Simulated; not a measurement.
Molecular dynamics of SiH5ClO (part 1 of 4)

SiH5ClO, computed with RKS LDA/6-31G*.

It belongs to a series of runs on one base structure; here: dynamics from the highest image of the converged band. Figures and captions count atoms from 1; the log counts them from 0 in places.

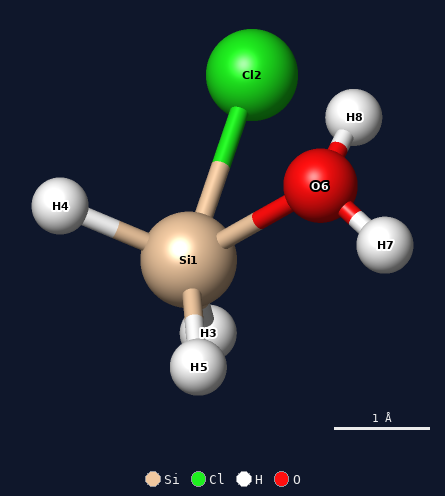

**Figure 1.** The input geometry (ball-and-stick view, seen at a tilt; atoms are numbered from 1 in the order of the input). Bond lengths as drawn: Cl–Si 2.37 Å, H–O 0.99 to 1.03 Å, H–Si 1.49 to 1.53 Å and O–Si 1.90 Å.

## Input file
```yaml
crystal:
  periodic: [false, false, false]
  atoms:
    - { symbol: Si, position_ang: [-0.191919, 0.111073, -0.066403] }
    - { symbol: Cl, position_ang: [0.031634, 0.761166, 2.200427] }
    - { symbol: H, position_ang: [1.085022, -0.656893, 0.083766] }
    - { symbol: H, position_ang: [-0.109777, 1.526789, -0.528865] }
    - { symbol: H, position_ang: [-0.800349, -0.605368, -1.271993] }
    - { symbol: O, position_ang: [-1.846508, -0.3402, 0.762415] }
    - { symbol: H, position_ang: [-2.208207, -1.228602, 0.536289] }
    - { symbol: H, position_ang: [-1.616894, -0.197664, 1.752067] }
basis:
  gaussian: { orbitals: "6-31G*" }
hamiltonian:
  xc: lda
md:
  timestep: 0.5
  n_steps: 200
  ensemble: nve
  temperature: 300.0
  initial_velocities: maxwell_boltzmann
  seed: 2933
```

Machine: 1 thread of Arm Neoverse V1, 24 GiB of memory available, shared host.

Launch command:
```bash
dft run input.yaml --threads 1 --pin off --max-ram 2048MiB --backend cpu --events-out ev --progress --plain --runs-dir out
```

## Log
```
Engine: dft, aarch64-unknown-linux-gnu
Functional definition: SPW92
  exchange = slater_x
  correlation = pw_c
800 factors; their error is unknown
mean field evaluation 1: about -22436.2998 eV, gradient 4.3e1 eV
mean field evaluation 2: about -22429.1504 eV, gradient 7.8e1 eV
mean field evaluation 4: about -22439.7185 eV, gradient 3.4e0 eV
mean field evaluation 8: about -22439.7539 eV, gradient 3.9e-2 eV
mean field -22439.70497066 eV, -824.6439474934 hartree, gradient 6.5e-5 eV, S^2 0.000000; 0 other end points of the search recorded, 0 dependent functions left out
the calculation of the forces begins
reference -22439.70500015 eV, -824.6439485772 hartree; 22, 22 occupied and 41, 41 virtual orbitals, 800 factors
md step     0: t =     0.00 fs  T =   300.0 K  F+E_penalty+E_count = -22439.70497066 eV  E_kin = 0.232668 eV  conserved = -22439.47230266 eV  (23 SCF iters)
these checks for a lower state are left out or cut short: starts, cluster_reference, orbital_swaps, neighbouring_geometries, increment
800 factors; their error is unknown
mean field evaluation 16: about -22439.7396 eV, gradient 1.2e0 eV
mean field -22439.69497062 eV, -824.6435799986 hartree, gradient 1.9e-5 eV, S^2 0.000000; 0 other end points of the search recorded, 0 dependent functions left out
the calculation of the forces begins
reference -22439.69500010 eV, -824.6435810823 hartree; 22, 22 occupied and 41, 41 virtual orbitals, 800 factors
md step     1: t =     0.50 fs  T =   287.6 K  F+E_penalty+E_count = -22439.69497062 eV  E_kin = 0.223071 eV  conserved = -22439.47189961 eV  (26 SCF iters)
[... from here on the SCF iterations and repeated set-up lines of each step are left out, up to the last step ...]
md step     2: t =     1.00 fs  T =   255.9 K  F+E_penalty+E_count = -22439.66972130 eV  E_kin = 0.198442 eV  conserved = -22439.47127911 eV  (26 SCF iters)
md step     3: t =     1.50 fs  T =   216.3 K  F+E_penalty+E_count = -22439.63847373 eV  E_kin = 0.167789 eV  conserved = -22439.47068473 eV  (27 SCF iters)
md step     4: t =     2.00 fs  T =   180.7 K  F+E_penalty+E_count = -22439.61042444 eV  E_kin = 0.140168 eV  conserved = -22439.47025645 eV  (27 SCF iters)
md step     5: t =     2.50 fs  T =   157.7 K  F+E_penalty+E_count = -22439.59233701 eV  E_kin = 0.122280 eV  conserved = -22439.47005691 eV  (27 SCF iters)
md step     6: t =     3.00 fs  T =   151.2 K  F+E_penalty+E_count = -22439.58739084 eV  E_kin = 0.117283 eV  conserved = -22439.47010829 eV  (27 SCF iters)
md step     7: t =     3.50 fs  T =   160.3 K  F+E_penalty+E_count = -22439.59476274 eV  E_kin = 0.124355 eV  conserved = -22439.47040800 eV  (27 SCF iters)
md step     8: t =     4.00 fs  T =   179.0 K  F+E_penalty+E_count = -22439.60971581 eV  E_kin = 0.138799 eV  conserved = -22439.47091644 eV  (27 SCF iters)
md step     9: t =     4.50 fs  T =   197.1 K  F+E_penalty+E_count = -22439.62437789 eV  E_kin = 0.152858 eV  conserved = -22439.47152034 eV  (27 SCF iters)
md step    10: t =     5.00 fs  T =   203.4 K  F+E_penalty+E_count = -22439.62971765 eV  E_kin = 0.157721 eV  conserved = -22439.47199645 eV  (27 SCF iters)
md step    11: t =     5.50 fs  T =   189.6 K  F+E_penalty+E_count = -22439.61912387 eV  E_kin = 0.147078 eV  conserved = -22439.47204544 eV  (27 SCF iters)
md step    12: t =     6.00 fs  T =   156.5 K  F+E_penalty+E_count = -22439.59287376 eV  E_kin = 0.121400 eV  conserved = -22439.47147394 eV  (27 SCF iters)
md step    13: t =     6.50 fs  T =   116.2 K  F+E_penalty+E_count = -22439.56059634 eV  E_kin = 0.090108 eV  conserved = -22439.47048826 eV  (27 SCF iters)
md step    14: t =     7.00 fs  T =    87.6 K  F+E_penalty+E_count = -22439.53766519 eV  E_kin = 0.067918 eV  conserved = -22439.46974730 eV  (27 SCF iters)
md step    15: t =     7.50 fs  T =    84.4 K  F+E_penalty+E_count = -22439.53532038 eV  E_kin = 0.065471 eV  conserved = -22439.46984943 eV  (27 SCF iters)
md step    16: t =     8.00 fs  T =   104.9 K  F+E_penalty+E_count = -22439.55205679 eV  E_kin = 0.081355 eV  conserved = -22439.47070171 eV  (27 SCF iters)
md step    17: t =     8.50 fs  T =   133.2 K  F+E_penalty+E_count = -22439.57494853 eV  E_kin = 0.103326 eV  conserved = -22439.47162297 eV  (24 SCF iters)
md step    18: t =     9.00 fs  T =   151.5 K  F+E_penalty+E_count = -22439.58950716 eV  E_kin = 0.117472 eV  conserved = -22439.47203493 eV  (26 SCF iters)
md step    19: t =     9.50 fs  T =   150.4 K  F+E_penalty+E_count = -22439.58849572 eV  E_kin = 0.116646 eV  conserved = -22439.47184976 eV  (26 SCF iters)
md step    20: t =    10.00 fs  T =   132.1 K  F+E_penalty+E_count = -22439.57379098 eV  E_kin = 0.102473 eV  conserved = -22439.47131779 eV  (26 SCF iters)
md step    21: t =    10.50 fs  T =   106.1 K  F+E_penalty+E_count = -22439.55298208 eV  E_kin = 0.082249 eV  conserved = -22439.47073320 eV  (27 SCF iters)
md step    22: t =    11.00 fs  T =    83.3 K  F+E_penalty+E_count = -22439.53490475 eV  E_kin = 0.064618 eV  conserved = -22439.47028721 eV  (27 SCF iters)
md step    23: t =    11.50 fs  T =    72.8 K  F+E_penalty+E_count = -22439.52651263 eV  E_kin = 0.056451 eV  conserved = -22439.47006211 eV  (27 SCF iters)
md step    24: t =    12.00 fs  T =    79.1 K  F+E_penalty+E_count = -22439.53138629 eV  E_kin = 0.061310 eV  conserved = -22439.47007648 eV  (27 SCF iters)
md step    25: t =    12.50 fs  T =   101.8 K  F+E_penalty+E_count = -22439.54930838 eV  E_kin = 0.078988 eV  conserved = -22439.47032074 eV  (27 SCF iters)
md step    26: t =    13.00 fs  T =   136.2 K  F+E_penalty+E_count = -22439.57639496 eV  E_kin = 0.105631 eV  conserved = -22439.47076383 eV  (27 SCF iters)
md step    27: t =    13.50 fs  T =   173.2 K  F+E_penalty+E_count = -22439.60568528 eV  E_kin = 0.134356 eV  conserved = -22439.47132906 eV  (27 SCF iters)
md step    28: t =    14.00 fs  T =   202.0 K  F+E_penalty+E_count = -22439.62851933 eV  E_kin = 0.156663 eV  conserved = -22439.47185666 eV  (27 SCF iters)
md step    29: t =    14.50 fs  T =   212.9 K  F+E_penalty+E_count = -22439.63718505 eV  E_kin = 0.165089 eV  conserved = -22439.47209619 eV  (26 SCF iters)
md step    30: t =    15.00 fs  T =   202.4 K  F+E_penalty+E_count = -22439.62877393 eV  E_kin = 0.156968 eV  conserved = -22439.47180587 eV  (26 SCF iters)
md step    31: t =    15.50 fs  T =   177.4 K  F+E_penalty+E_count = -22439.60856425 eV  E_kin = 0.137571 eV  conserved = -22439.47099300 eV  (26 SCF iters)
md step    32: t =    16.00 fs  T =   153.8 K  F+E_penalty+E_count = -22439.58941771 eV  E_kin = 0.119310 eV  conserved = -22439.47010803 eV  (26 SCF iters)
md step    33: t =    16.50 fs  T =   148.2 K  F+E_penalty+E_count = -22439.58478426 eV  E_kin = 0.114967 eV  conserved = -22439.46981727 eV  (26 SCF iters)
md step    34: t =    17.00 fs  T =   165.8 K  F+E_penalty+E_count = -22439.59898908 eV  E_kin = 0.128610 eV  conserved = -22439.47037940 eV  (26 SCF iters)
md step    35: t =    17.50 fs  T =   196.3 K  F+E_penalty+E_count = -22439.62356211 eV  E_kin = 0.152205 eV  conserved = -22439.47135722 eV  (26 SCF iters)
md step    36: t =    18.00 fs  T =   221.1 K  F+E_penalty+E_count = -22439.64352857 eV  E_kin = 0.171459 eV  conserved = -22439.47206918 eV  (24 SCF iters)
md step    37: t =    18.50 fs  T =   226.0 K  F+E_penalty+E_count = -22439.64747337 eV  E_kin = 0.175307 eV  conserved = -22439.47216666 eV  (26 SCF iters)
md step    38: t =    19.00 fs  T =   208.1 K  F+E_penalty+E_count = -22439.63311298 eV  E_kin = 0.161376 eV  conserved = -22439.47173722 eV  (26 SCF iters)
md step    39: t =    19.50 fs  T =   174.5 K  F+E_penalty+E_count = -22439.60641215 eV  E_kin = 0.135339 eV  conserved = -22439.47107304 eV  (26 SCF iters)
md step    40: t =    20.00 fs  T =   137.8 K  F+E_penalty+E_count = -22439.57731095 eV  E_kin = 0.106855 eV  conserved = -22439.47045588 eV  (27 SCF iters)
md step    41: t =    20.50 fs  T =   109.9 K  F+E_penalty+E_count = -22439.55531876 eV  E_kin = 0.085249 eV  conserved = -22439.47006970 eV  (27 SCF iters)
md step    42: t =    21.00 fs  T =    98.7 K  F+E_penalty+E_count = -22439.54650148 eV  E_kin = 0.076511 eV  conserved = -22439.46999091 eV  (27 SCF iters)
md step    43: t =    21.50 fs  T =   105.6 K  F+E_penalty+E_count = -22439.55214575 eV  E_kin = 0.081936 eV  conserved = -22439.47020934 eV  (27 SCF iters)
md step    44: t =    22.00 fs  T =   126.6 K  F+E_penalty+E_count = -22439.56883867 eV  E_kin = 0.098180 eV  conserved = -22439.47065871 eV  (27 SCF iters)
md step    45: t =    22.50 fs  T =   152.5 K  F+E_penalty+E_count = -22439.58952413 eV  E_kin = 0.118287 eV  conserved = -22439.47123735 eV  (27 SCF iters)
md step    46: t =    23.00 fs  T =   172.0 K  F+E_penalty+E_count = -22439.60522591 eV  E_kin = 0.133425 eV  conserved = -22439.47180129 eV  (27 SCF iters)
md step    47: t =    23.50 fs  T =   174.5 K  F+E_penalty+E_count = -22439.60749167 eV  E_kin = 0.135349 eV  conserved = -22439.47214254 eV  (27 SCF iters)
md step    48: t =    24.00 fs  T =   154.4 K  F+E_penalty+E_count = -22439.59173536 eV  E_kin = 0.119716 eV  conserved = -22439.47201892 eV  (27 SCF iters)
md step    49: t =    24.50 fs  T =   115.4 K  F+E_penalty+E_count = -22439.56081210 eV  E_kin = 0.089496 eV  conserved = -22439.47131595 eV  (27 SCF iters)
md step    50: t =    25.00 fs  T =    72.2 K  F+E_penalty+E_count = -22439.52630333 eV  E_kin = 0.056014 eV  conserved = -22439.47028967 eV  (27 SCF iters)
md step    51: t =    25.50 fs  T =    44.6 K  F+E_penalty+E_count = -22439.50419818 eV  E_kin = 0.034622 eV  conserved = -22439.46957654 eV  (27 SCF iters)
md step    52: t =    26.00 fs  T =    45.9 K  F+E_penalty+E_count = -22439.50533625 eV  E_kin = 0.035622 eV  conserved = -22439.46971453 eV  (22 SCF iters)
md step    53: t =    26.50 fs  T =    73.5 K  F+E_penalty+E_count = -22439.52763236 eV  E_kin = 0.057034 eV  conserved = -22439.47059823 eV  (27 SCF iters)
md step    54: t =    27.00 fs  T =   110.9 K  F+E_penalty+E_count = -22439.55760065 eV  E_kin = 0.086014 eV  conserved = -22439.47158679 eV  (26 SCF iters)
md step    55: t =    27.50 fs  T =   138.7 K  F+E_penalty+E_count = -22439.57971597 eV  E_kin = 0.107605 eV  conserved = -22439.47211079 eV  (24 SCF iters)
md step    56: t =    28.00 fs  T =   145.8 K  F+E_penalty+E_count = -22439.58512983 eV  E_kin = 0.113103 eV  conserved = -22439.47202722 eV  (26 SCF iters)
md step    57: t =    28.50 fs  T =   132.5 K  F+E_penalty+E_count = -22439.57431103 eV  E_kin = 0.102792 eV  conserved = -22439.47151928 eV  (26 SCF iters)
md step    58: t =    29.00 fs  T =   108.0 K  F+E_penalty+E_count = -22439.55459479 eV  E_kin = 0.083729 eV  conserved = -22439.47086593 eV  (27 SCF iters)
md step    59: t =    29.50 fs  T =    84.6 K  F+E_penalty+E_count = -22439.53591683 eV  E_kin = 0.065606 eV  conserved = -22439.47031118 eV  (27 SCF iters)
md step    60: t =    30.00 fs  T =    73.3 K  F+E_penalty+E_count = -22439.52688696 eV  E_kin = 0.056867 eV  conserved = -22439.47002018 eV  (27 SCF iters)
md step    61: t =    30.50 fs  T =    80.0 K  F+E_penalty+E_count = -22439.53207222 eV  E_kin = 0.062011 eV  conserved = -22439.47006089 eV  (21 SCF iters)
md step    62: t =    31.00 fs  T =   103.7 K  F+E_penalty+E_count = -22439.55084096 eV  E_kin = 0.080436 eV  conserved = -22439.47040457 eV  (27 SCF iters)
md step    63: t =    31.50 fs  T =   137.7 K  F+E_penalty+E_count = -22439.57778206 eV  E_kin = 0.106832 eV  conserved = -22439.47095006 eV  (27 SCF iters)
md step    64: t =    32.00 fs  T =   171.2 K  F+E_penalty+E_count = -22439.60434305 eV  E_kin = 0.132791 eV  conserved = -22439.47155164 eV  (26 SCF iters)
md step    65: t =    32.50 fs  T =   192.4 K  F+E_penalty+E_count = -22439.62126467 eV  E_kin = 0.149243 eV  conserved = -22439.47202173 eV  (26 SCF iters)
md step    66: t =    33.00 fs  T =   192.8 K  F+E_penalty+E_count = -22439.62167641 eV  E_kin = 0.149544 eV  conserved = -22439.47213242 eV  (26 SCF iters)
md step    67: t =    33.50 fs  T =   171.4 K  F+E_penalty+E_count = -22439.60463102 eV  E_kin = 0.132933 eV  conserved = -22439.47169849 eV  (26 SCF iters)
md step    68: t =    34.00 fs  T =   137.8 K  F+E_penalty+E_count = -22439.57763615 eV  E_kin = 0.106850 eV  conserved = -22439.47078631 eV  (27 SCF iters)
md step    69: t =    34.50 fs  T =   110.0 K  F+E_penalty+E_count = -22439.55515713 eV  E_kin = 0.085287 eV  conserved = -22439.46986969 eV  (26 SCF iters)
md step    70: t =    35.00 fs  T =   105.3 K  F+E_penalty+E_count = -22439.55123971 eV  E_kin = 0.081649 eV  conserved = -22439.46959105 eV  (27 SCF iters)
md step    71: t =    35.50 fs  T =   128.8 K  F+E_penalty+E_count = -22439.57008200 eV  E_kin = 0.099904 eV  conserved = -22439.47017797 eV  (27 SCF iters)
md step    72: t =    36.00 fs  T =   169.6 K  F+E_penalty+E_count = -22439.60277240 eV  E_kin = 0.131573 eV  conserved = -22439.47119960 eV  (27 SCF iters)
md step    73: t =    36.50 fs  T =   208.3 K  F+E_penalty+E_count = -22439.63351852 eV  E_kin = 0.161516 eV  conserved = -22439.47200212 eV  (26 SCF iters)
md step    74: t =    37.00 fs  T =   228.4 K  F+E_penalty+E_count = -22439.64938071 eV  E_kin = 0.177143 eV  conserved = -22439.47223756 eV  (24 SCF iters)
md step    75: t =    37.50 fs  T =   224.3 K  F+E_penalty+E_count = -22439.64588600 eV  E_kin = 0.173934 eV  conserved = -22439.47195188 eV  (27 SCF iters)
md step    76: t =    38.00 fs  T =   200.4 K  F+E_penalty+E_count = -22439.62678488 eV  E_kin = 0.155409 eV  conserved = -22439.47137594 eV  (27 SCF iters)
md step    77: t =    38.50 fs  T =   167.6 K  F+E_penalty+E_count = -22439.60069770 eV  E_kin = 0.129952 eV  conserved = -22439.47074593 eV  (27 SCF iters)
md step    78: t =    39.00 fs  T =   138.1 K  F+E_penalty+E_count = -22439.57737386 eV  E_kin = 0.107127 eV  conserved = -22439.47024638 eV  (27 SCF iters)
md step    79: t =    39.50 fs  T =   122.0 K  F+E_penalty+E_count = -22439.56464462 eV  E_kin = 0.094638 eV  conserved = -22439.47000653 eV  (27 SCF iters)
md step    80: t =    40.00 fs  T =   124.0 K  F+E_penalty+E_count = -22439.56627972 eV  E_kin = 0.096188 eV  conserved = -22439.47009219 eV  (26 SCF iters)
md step    81: t =    40.50 fs  T =   142.4 K  F+E_penalty+E_count = -22439.58092219 eV  E_kin = 0.110432 eV  conserved = -22439.47048979 eV  (27 SCF iters)
md step    82: t =    41.00 fs  T =   169.2 K  F+E_penalty+E_count = -22439.60234616 eV  E_kin = 0.131248 eV  conserved = -22439.47109861 eV  (27 SCF iters)
md step    83: t =    41.50 fs  T =   192.7 K  F+E_penalty+E_count = -22439.62114893 eV  E_kin = 0.149417 eV  conserved = -22439.47173186 eV  (27 SCF iters)
md step    84: t =    42.00 fs  T =   200.8 K  F+E_penalty+E_count = -22439.62782662 eV  E_kin = 0.155700 eV  conserved = -22439.47212660 eV  (26 SCF iters)
md step    85: t =    42.50 fs  T =   186.9 K  F+E_penalty+E_count = -22439.61694141 eV  E_kin = 0.144933 eV  conserved = -22439.47200853 eV  (26 SCF iters)
md step    86: t =    43.00 fs  T =   154.6 K  F+E_penalty+E_count = -22439.59116715 eV  E_kin = 0.119885 eV  conserved = -22439.47128234 eV  (26 SCF iters)
md step    87: t =    43.50 fs  T =   118.7 K  F+E_penalty+E_count = -22439.56228769 eV  E_kin = 0.092021 eV  conserved = -22439.47026684 eV  (27 SCF iters)
md step    88: t =    44.00 fs  T =    98.4 K  F+E_penalty+E_count = -22439.54599052 eV  E_kin = 0.076353 eV  conserved = -22439.46963732 eV  (27 SCF iters)
md step    89: t =    44.50 fs  T =   105.6 K  F+E_penalty+E_count = -22439.55180880 eV  E_kin = 0.081932 eV  conserved = -22439.46987677 eV  (27 SCF iters)
md step    90: t =    45.00 fs  T =   135.8 K  F+E_penalty+E_count = -22439.57613997 eV  E_kin = 0.105359 eV  conserved = -22439.47078060 eV  (27 SCF iters)
md step    91: t =    45.50 fs  T =   172.1 K  F+E_penalty+E_count = -22439.60515875 eV  E_kin = 0.133475 eV  conserved = -22439.47168338 eV  (27 SCF iters)
md step    92: t =    46.00 fs  T =   196.6 K  F+E_penalty+E_count = -22439.62453425 eV  E_kin = 0.152444 eV  conserved = -22439.47208987 eV  (24 SCF iters)
md step    93: t =    46.50 fs  T =   200.1 K  F+E_penalty+E_count = -22439.62710552 eV  E_kin = 0.155159 eV  conserved = -22439.47194702 eV  (26 SCF iters)
md step    94: t =    47.00 fs  T =   184.0 K  F+E_penalty+E_count = -22439.61420884 eV  E_kin = 0.142738 eV  conserved = -22439.47147100 eV  (26 SCF iters)
md step    95: t =    47.50 fs  T =   157.1 K  F+E_penalty+E_count = -22439.59272094 eV  E_kin = 0.121818 eV  conserved = -22439.47090332 eV  (25 SCF iters)
md step    96: t =    48.00 fs  T =   130.2 K  F+E_penalty+E_count = -22439.57134935 eV  E_kin = 0.100941 eV  conserved = -22439.47040827 eV  (27 SCF iters)
md step    97: t =    48.50 fs  T =   113.2 K  F+E_penalty+E_count = -22439.55789074 eV  E_kin = 0.087806 eV  conserved = -22439.47008455 eV  (27 SCF iters)
md step    98: t =    49.00 fs  T =   112.8 K  F+E_penalty+E_count = -22439.55748134 eV  E_kin = 0.087479 eV  conserved = -22439.47000208 eV  (27 SCF iters)
md step    99: t =    49.50 fs  T =   130.5 K  F+E_penalty+E_count = -22439.57139462 eV  E_kin = 0.101184 eV  conserved = -22439.47021021 eV  (26 SCF iters)
md step   100: t =    50.00 fs  T =   161.9 K  F+E_penalty+E_count = -22439.59630674 eV  E_kin = 0.125601 eV  conserved = -22439.47070531 eV  (27 SCF iters)
md step   101: t =    50.50 fs  T =   197.4 K  F+E_penalty+E_count = -22439.62450282 eV  E_kin = 0.153121 eV  conserved = -22439.47138154 eV  (27 SCF iters)
md step   102: t =    51.00 fs  T =   224.0 K  F+E_penalty+E_count = -22439.64572814 eV  E_kin = 0.173730 eV  conserved = -22439.47199860 eV  (27 SCF iters)
md step   103: t =    51.50 fs  T =   230.6 K  F+E_penalty+E_count = -22439.65104469 eV  E_kin = 0.178821 eV  conserved = -22439.47222408 eV  (26 SCF iters)
md step   104: t =    52.00 fs  T =   214.1 K  F+E_penalty+E_count = -22439.63787356 eV  E_kin = 0.166067 eV  conserved = -22439.47180671 eV  (27 SCF iters)
md step   105: t =    52.50 fs  T =   183.8 K  F+E_penalty+E_count = -22439.61344352 eV  E_kin = 0.142583 eV  conserved = -22439.47086030 eV  (27 SCF iters)
md step   106: t =    53.00 fs  T =   158.1 K  F+E_penalty+E_count = -22439.59259020 eV  E_kin = 0.122612 eV  conserved = -22439.46997837 eV  (27 SCF iters)
```

The LDA/6-31G* dynamics run behind this (8 atoms in its input) took 4 min (wall time) on one thread of Arm Neoverse V1. The machine was shared, so the time is rough. The program was a development build.
